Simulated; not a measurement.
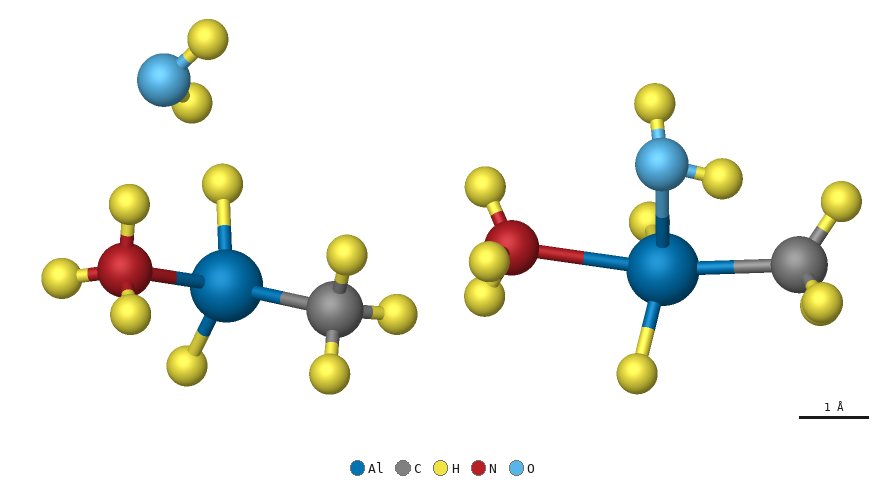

Two geometries of CH₁₀AlNO (started from a transition state, displaced along its imaginary mode), drawn at one scale. One is the start of a relaxation, the other its converged end. A ball-and-stick model, seen at a tilt.

Method: RKS PBE0-D4/def2-TZVP. Set-up: force threshold 0.005 eV/Å; at most 200 steps.

> Which geometry has the lower energy?

The left one is the relaxed one. After 45 accepted moves (50 points after the start) the energy has fallen by 23.1 kcal/mol. The largest force component goes from 3.1 to 0.0044 eV/Å. The line search rejected the trial steps at points 19, 23, 28, 31, 49 of the run, counted from 0. The forces were under the threshold at step 47 (counted from 0), but the run went on from there. The atom that moves furthest after the best rigid fit is an H atom (2.31 Å). By element the largest moves are H 2.31 Å, O 1.65 Å, N 1.03 Å, C 0.75 Å, Al 0.61 Å. Some distances before and after: Al–H 2.089 → 3.998 Å, Al–O 2.130 → 3.411 Å, Al–N 2.250 → 2.040 Å, Al–C 2.034 → 1.972 Å. Bonds break, among them: Al–O (2.13 → 3.41 Å). Among the angles between lasting bonds that change: C–Al–N 159.3° → 102.8°, H–Al–N 82.8° → 102.2°, C–Al–H 102.5° → 119.5°.

The PBE0-D4/def2-TZVP run behind this (14 atoms in its input) took 81 s (wall time) on 8 threads of Arm Neoverse V1. Launch command: `dft run in.yaml --threads 8 --pin off --events-out ev --progress --plain --max-ram 19148MiB`. The host was shared, so the time is rough. The program was a development build.
